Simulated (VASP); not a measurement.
**From one sheet to two: GaS monolayer**

What are the lattice, gap and band positions of GaS monolayer, and what does a second sheet change?

Method: optB86b-vdW; plane waves and PAW (Ga, S), in the first sound run; inputs show where later runs differ, in VASP 6.6.1.

### Step 1. The structure

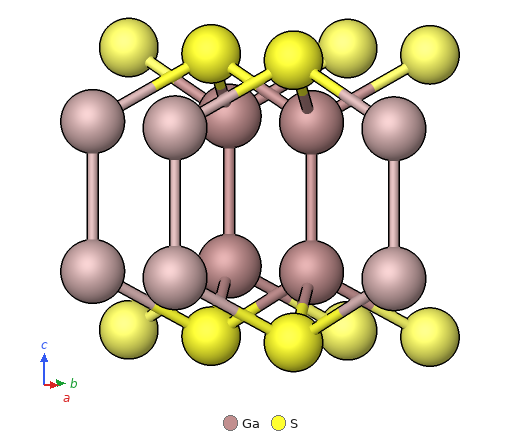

The starting structure, seen from the side, with the c axis up (gallium pink, sulfur yellow). 2×1×1 cells are drawn. Some periodic images of atoms are drawn too.

The cell holds 4 atoms: 2 Ga and 2 S. Its edges and angles: a = 3.640 Å, b = 3.640 Å, c = 22.000 Å, α = 90.0°, β = 90.0°, γ = 120.0°. Vacuum lies along c.

Coordinates:

```xyz
4
Lattice="3.6400 0.0000 0.0000 -1.8200 3.1523 0.0000 0.0000 0.0000 22.0000" Properties=species:S:1:pos:R:3
Ga    0.0000    2.1016    9.7650
Ga    0.0000    2.1016   12.2350
S     1.8200    1.0508    8.6750
S     1.8200    1.0508   13.3250
```

### Step 2. Relaxing the monolayer

The sheet's cell relaxes in its plane with the atoms, while the vacuum is kept.

The input, INCAR:

```
SYSTEM = GaS
PREC = Normal
ENCUT = 350
EDIFF = 1E-06
NELM = 120
ISMEAR = 0
SIGMA = 0.03
LREAL = .FALSE.
ALGO = Normal
GGA = MK
AGGAC = 0
LUSE_VDW = .TRUE.
PARAM1 = 0.1234
PARAM2 = 1
LASPH = .TRUE.
NBANDS = 15
LORBIT = 11
LWAVE = .FALSE.
LCHARG = .FALSE.
KPAR = 4
IBRION = 2
NSW = 50
ISIF = 3
EDIFFG = -0.015
POTIM = 0.4
IDIPOL = 3
LDIPOL = .TRUE.
DIPOL = 0.5 0.5 0.5
LATTICE_CONSTRAINTS = .TRUE. .TRUE. .FALSE.
```

The input, POSCAR:

```
GaS
1.0
    3.6400000000      0.0000000000      0.0000000000
   -1.8200000000      3.1523324698      0.0000000000
    0.0000000000      0.0000000000     22.0000000000
Ga S
2 2
Direct
    0.3333333333      0.6666666667      0.4438636364
    0.3333333333      0.6666666667      0.5561363636
    0.6666666667      0.3333333333      0.3943181818
    0.6666666667      0.3333333333      0.6056818182
```

The input, KPOINTS:

```
Automatic mesh
0
Gamma
12 12 1
0 0 0
```

The projector-augmented-wave data sets are Ga and S (PBE family, release 64).

Run with:

```sh
$ mpirun -np 4 vasp_std
```

What it wrote:

```text
[banner, memory and clock lines left out]
running    4 mpi-ranks, on    1 nodes
 distrk:  each k-point on    1 cores,    4 groups
 distr:  one band on    1 cores,    1 groups

 POSCAR found type information on POSCAR GaS
 POSCAR found :  2 types and       4 ions
|                                                                             |
|               ----> ADVICE to this user running VASP <----                  |
|                                                                             |
|     You have switched on vdW-DFT.                                           |
|     This routine was written and supplied by Jiri Klimes. We recommend      |
|     that you carefully read and cite the following publications:            |
|       J. Klimes, D.R. Bowler, A. Michelides                                 |
|          J. Phys.: Cond Matt. 22 022201 (2010)                              |
|       J. Klimes, D.R. Bowler, A. Michelides                                 |
|          Phys. Rev. B. 83, 195131 (2011)                                    |
|     and references therein.                                                 |
|                                                                             |

|                                                                             |
|               ----> ADVICE to this user running VASP <----                  |
|                                                                             |
|     You enforced a specific xc type in the INCAR file but a different       |
|     [... a line on the potential file left out ...]
|     I HOPE YOU KNOW WHAT YOU ARE DOING!                                     |
|                                                                             |

 LDA part: xc-table for (Slater+PW92), standard interpolation
 POSCAR, INCAR and KPOINTS ok, starting setup
 FFT: planning ... GRIDC
 FFT: planning ... GRID_SOFT
 FFT: planning ... GRID
 WAVECAR not read
 entering main loop
       N       E                     dE             d eps       ncg     rms          rms(c)
DAV:   1     0.112779361834E+03    0.11278E+03   -0.47286E+03   570   0.628E+02
DAV:   2     0.277225947619E+01   -0.11001E+03   -0.10308E+03   842   0.141E+02
DAV:   3    -0.113140926021E+02   -0.14086E+02   -0.13946E+02   752   0.591E+01
DAV:   4    -0.117158789100E+02   -0.40179E+00   -0.40098E+00   797   0.120E+01
DAV:   5    -0.117263288749E+02   -0.10450E-01   -0.10446E-01   773   0.195E+00    0.877E+00
DAV:   6    -0.112600559248E+02    0.46627E+00   -0.82383E-01   724   0.472E+00    0.593E+00
DAV:   7    -0.112091884196E+02    0.50868E-01   -0.39476E-01   703   0.320E+00    0.110E+00
DAV:   8    -0.112016457408E+02    0.75427E-02   -0.37244E-02   787   0.111E+00    0.521E-01
DAV:   9    -0.112016773264E+02   -0.31586E-04   -0.48463E-03   745   0.439E-01    0.165E-01
DAV:  10    -0.112014137076E+02    0.26362E-03   -0.56437E-04   780   0.138E-01    0.106E-01
DAV:  11    -0.112012520601E+02    0.16165E-03   -0.18107E-04   745   0.828E-02    0.203E-02
DAV:  12    -0.112011980009E+02    0.54059E-04   -0.94579E-06   815   0.180E-02    0.221E-02
DAV:  13    -0.112011110337E+02    0.86967E-04   -0.16608E-05   696   0.202E-02    0.522E-03
DAV:  14    -0.112011239990E+02   -0.12965E-04   -0.63349E-06   577   0.118E-02    0.686E-03
DAV:  15    -0.112012332368E+02   -0.10924E-03   -0.44837E-05   668   0.206E-02    0.503E-03
DAV:  16    -0.112012434218E+02   -0.10185E-04   -0.42452E-06   734   0.688E-03    0.322E-03
DAV:  17    -0.112012452772E+02   -0.18554E-05   -0.63362E-07   565   0.416E-03    0.148E-03
DAV:  18    -0.112012465801E+02   -0.13029E-05   -0.15015E-07   551   0.235E-03    0.820E-04
DAV:  19    -0.112012471306E+02   -0.55053E-06   -0.50325E-07   551   0.341E-03
   1 F= -.11201247E+02 E0= -.11201247E+02  d E =-.112012E+02
 curvature:   0.00 expect dE= 0.000E+00 dE for cont linesearch  0.000E+00
 trial: gam= 0.00000 g(F)=  0.566E-03 g(S)=  0.476E-02 ort = 0.000E+00 (trialstep = 0.100E+01)
 search vector abs. value=  0.533E-02
 bond charge predicted
       N       E                     dE             d eps       ncg     rms          rms(c)
DAV:   1    -0.112101883949E+02   -0.89418E-02   -0.13743E-01   647   0.210E+00    0.511E-01
DAV:   2    -0.112054754639E+02    0.47129E-02   -0.93896E-03   654   0.581E-01    0.179E-01
DAV:   3    -0.112047907234E+02    0.68474E-03   -0.34364E-03   626   0.296E-01    0.712E-02
DAV:   4    -0.112047287484E+02    0.61975E-04   -0.93519E-05   752   0.673E-02    0.573E-02
DAV:   5    -0.112046982858E+02    0.30463E-04   -0.45526E-05   745   0.378E-02    0.297E-02
DAV:   6    -0.112046912788E+02    0.70070E-05   -0.13568E-05   759   0.221E-02    0.988E-03
DAV:   7    -0.112046918192E+02   -0.54047E-06   -0.15257E-06   670   0.788E-03
   2 F= -.11204692E+02 E0= -.11204692E+02  d E =-.344469E-02
[...]
3 F= -.11204997E+02 E0= -.11204997E+02  d E =-.375002E-02
[...]
4 F= -.11205706E+02 E0= -.11205706E+02  d E =-.708827E-03
[...]
5 F= -.11205707E+02 E0= -.11205707E+02  d E =-.710297E-03
[...]
6 F= -.11205905E+02 E0= -.11205905E+02  d E =-.197965E-03
 ZBRENT: can't locate minimum, use default step
 trial-energy change:   -0.000198  1 .order   -0.000199   -0.000226   -0.000171
 step:   4.3027(harm=  4.4585)  dis= 0.00798  next Energy=   -11.206175 (dE=-0.468E-03)
 bond charge predicted
       N       E                     dE             d eps       ncg     rms          rms(c)
DAV:   1    -0.112058272949E+02    0.78174E-04   -0.77277E-02   570   0.146E+00    0.157E-01
DAV:   2    -0.112062127938E+02   -0.38550E-03   -0.44273E-03   724   0.401E-01    0.610E-02
DAV:   3    -0.112062051383E+02    0.76555E-05   -0.71265E-05   718   0.611E-02    0.448E-02
DAV:   4    -0.112062035606E+02    0.15778E-05   -0.23712E-05   710   0.311E-02    0.201E-02
DAV:   5    -0.112062043406E+02   -0.78007E-06   -0.65356E-06   724   0.148E-02
   7 F= -.11206204E+02 E0= -.11206204E+02  d E =-.496896E-03
 curvature:  -2.53 expect dE=-0.121E-03 dE for cont linesearch -0.783E-05
 trial: gam= 0.09353 g(F)=  0.625E-05 g(S)=  0.415E-04 ort = 0.272E-04 (trialstep = 0.172E+01)
 search vector abs. value=  0.549E-04
 reached required accuracy - stopping structural energy minimisation
```

The job ended after 5 min (4 MPI ranks of AMD EPYC 7R43, shared host; peak memory 1.5 GiB; 20 min of CPU time).

Lines that name or quote the potential files are left out of all logs, and their timing lines are given in words.

Parts of OUTCAR (step 2):

```text
ion  position               nearest neighbor table
   1  0.333  0.667  0.444-   3 2.37   3 2.37   3 2.37   2 2.47
   2  0.333  0.667  0.556-   4 2.37   4 2.37   4 2.37   1 2.47
   3  0.667  0.333  0.394-   1 2.37   1 2.37   1 2.37
   4  0.667  0.333  0.606-   2 2.37   2 2.37   2 2.37

  LATTYP: Found a hexagonal cell.
 ALAT       =     3.6400000000
 C/A-ratio  =     6.0439560440

 Subroutine GETGRP returns: Found 12 space group operations
 (whereof 12 operations were pure point group operations)

The static configuration has the point symmetry D_3h.

 Found     19 irreducible k-points:

   k-points           NKPTS =     19   k-points in BZ     NKDIM =     19   number of bands    NBANDS=     15

   dimension x,y,z NGX =    18 NGY =   18 NGZ =  108
   dimension x,y,z NGXF=    36 NGYF=   36 NGZF=  216

   ENCUT  =  350.0 eV  25.72 Ry    5.07 a.u.   5.55  5.55 33.56*2*pi/ulx,y,z

   NELECT =      18.0000    total number of electrons

 k-points in reciprocal lattice and weights: Automatic mesh
   0.00000000  0.00000000  0.00000000       0.007
   0.08333333 -0.00000000  0.00000000       0.042
   0.16666667  0.00000000  0.00000000       0.042
   0.25000000  0.00000000  0.00000000       0.042
   0.33333333  0.00000000  0.00000000       0.042
   0.41666667  0.00000000  0.00000000       0.042
   0.50000000  0.00000000  0.00000000       0.021
   0.08333333  0.08333333  0.00000000       0.042
   0.16666667  0.08333333  0.00000000       0.083
[...]
0.33333333  0.25000000  0.00000000       0.083
   0.33333333  0.33333333  0.00000000       0.014

 dipolmoment           0.000000      0.000000     -0.000000 electrons x Angstroem

 average (electrostatic) potential at core
       1 -20.2263       2 -20.2263       3 -94.2490       4 -94.2490

 E-fermi :  -3.3942

 k-point     1 :       0.0000    0.0000    0.0000
  band No.  band energies     occupation
    ...
      5      -4.3128      2.00000
      6      -4.3128      2.00000
      7      -4.2225      2.00000
      8      -4.2225      2.00000
      9      -3.6688      2.00000
     10      -1.0249      0.00000
     11       0.1343      0.00000
     12       1.8427      0.00000
     13       1.8704      0.00000
     14       1.8704      0.00000
    ...

 k-point     2 :       0.0833   -0.0000    0.0000
  band No.  band energies     occupation
    ...
      5      -4.8110      2.00000
      6      -4.6945      2.00000
      7      -4.4208      2.00000
      8      -4.3185      2.00000
      9      -3.5970      2.00000
     10      -0.6379      0.00000
     11       0.5081      0.00000
     12       1.4873      0.00000
     13       1.9569      0.00000
     14       1.9933      0.00000
    ...

 k-point     3 :       0.1667    0.0000    0.0000
  band No.  band energies     occupation
    ...
      5      -5.7567      2.00000
      6      -5.4922      2.00000
      7      -4.6910      2.00000
      8      -4.5612      2.00000
      9      -3.5577      2.00000
     10      -0.0935      0.00000
     11       0.3738      0.00000
     12       1.6925      0.00000
     13       2.0554      0.00000
     14       2.2469      0.00000
    ...

Total vdW correction in eV:      3.4698656

  Total       -0.0463883     -0.0463883      0.0169949      0.0000000      0.0000000      0.0000000
  in kB       -0.2987522     -0.2987522      0.1094515      0.0000000      0.0000000      0.0000000
  external PRESSURE =      -0.1626843 kB  Pullay stress =       0.0000000 kB

  energy-cutoff  :      350.00
  volume of cell :      248.78
      direct lattice vectors                 reciprocal lattice vectors
     3.613494073  0.000000000  0.000000000     0.276740457  0.159776177  0.000000000
    -1.806747036  3.129377663  0.000000000     0.000000000  0.319552354  0.000000000
     0.000000000  0.000000000 22.000000000     0.000000000  0.000000000  0.045454545

 POSITION                                       TOTAL-FORCE (eV/Angst)
 -----------------------------------------------------------------------------------
     -0.00000      2.08625      9.76806        -0.000000     -0.000000     -0.008792
     -0.00000      2.08625     12.23194        -0.000000     -0.000000      0.008792
      1.80675      1.04313      8.65982         0.000000     -0.000000     -0.001924
      1.80675      1.04313     13.34018        -0.000000      0.000000      0.001924
 -----------------------------------------------------------------------------------
    total drift:                                0.000001     -0.000000      0.000000

  FREE ENERGIE OF THE ION-ELECTRON SYSTEM (eV)
  ---------------------------------------------------
  free  energy   TOTEN  =       -11.2062043406 eV

  energy  without entropy=      -11.2062043406  energy(sigma->0) =      -11.20620434

Total vdW correction in eV:      3.4698815

 reached required accuracy - stopping structural energy minimisation

 vacuum level on the upper side and lower side of the slab         2.212         2.212

 total charge
# of ion       s       p       d       tot
------------------------------------------
    1        1.084   1.130   0.154   2.368
    2        1.084   1.130   0.154   2.368
    3        1.352   2.361   0.000   3.713
    4        1.352   2.361   0.000   3.713
--------------------------------------------------
tot          4.872   6.982   0.308  12.162

[... 3 further parts left out ...]
```

The gap is read on the k-mesh alone, so it is an upper bound where the band edges lie off the mesh. The PAW data sets were made with PBE, which is usual practice but a small mismatch for other functionals. The data set Ga keeps the semicore shell frozen, which is cheaper and a little less accurate. The run keeps the 12 symmetry operations of its start, so it cannot find a distortion of lower symmetry.

Relaxation path:

| step | energy less that of the first step (eV) | largest force (eV/Å) | pressure (GPa) | volume (Å³) |
| --- | --- | --- | --- | --- |
| 1 | 0.0000 | 0.0711 | -0.20 | 252.44 |
| 2 | -0.0034 | 0.0850 | 0.00 | 250.02 |
| 3 | -0.0038 | 0.1008 | 0.09 | 249.03 |
| 4 | -0.0045 | 0.0438 | 0.05 | 248.79 |
| 5 | -0.0045 | 0.0402 | 0.05 | 248.80 |
| 6 | -0.0047 | 0.0319 | 0.04 | 248.80 |
| 7 | -0.0050 | 0.0088 | -0.02 | 248.78 |

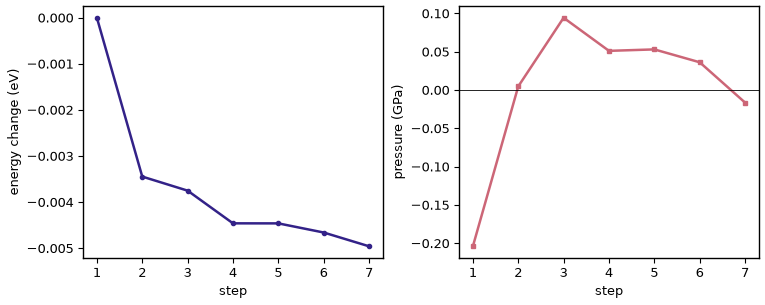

Energy and pressure along the relaxation.

| cell as run | before | after | change |
| --- | --- | --- | --- |
| a (Å) | 3.640 | 3.613 | -0.7 % |
| b (Å) | 3.640 | 3.613 | -0.7 % |

The atoms that moved most (Å, along periodic axes as changes of fractional coordinates times the final cell, across vacuum about the mean position):

| atom | dx | dy | dz | length |
| --- | --- | --- | --- | --- |
| S4 | 0.000 | 0.000 | 0.015 | 0.015 |
| S3 | 0.000 | 0.000 | -0.015 | 0.015 |

Final coordinates:

```xyz
4
Lattice="3.6135 0.0000 0.0000 -1.8067 3.1294 0.0000 0.0000 0.0000 22.0000" Properties=species:S:1:pos:R:3
Ga    0.0000    2.0863    9.7681
Ga    0.0000    2.0863   12.2319
S     1.8067    1.0431    8.6598
S     1.8067    1.0431   13.3402
```

This step gave:

```
electronic cycles              : 47
electrons                      : 18
free energy (TOTEN)            : -11.21 eV
Fermi energy                   : -3.394 eV
metallic                       : no
dipole moment                  : 0, 0, 0 e·Å
gap on the k-mesh              : 2.531 eV
least direct gap on the k-mesh : 2.644 eV
```

The run ended after 7 ionic steps, 0.005 eV below its first step, once forces and stress met EDIFFG = -0.015.

(Continued in part 2 of 5.)

[Lines on the potential files, build, host, timing and source positions are cut from VASP's logs without a mark.]

[Logs are printed without paths, hosts, clocks, repeated set-up lines and the standing remarks that a program may print on its own settings, such as how far it seeks lower states.]

[Hosts, paths, dates, database ids (printed as entryN), source tags and the programs' standing remarks are cut or masked in the printed files.]

[Runs that stopped without an error message from VASP are left out.]

[In band tables of VASP the shares of atoms and orbitals are scaled to a sum of 1 inside the atoms' spheres.]
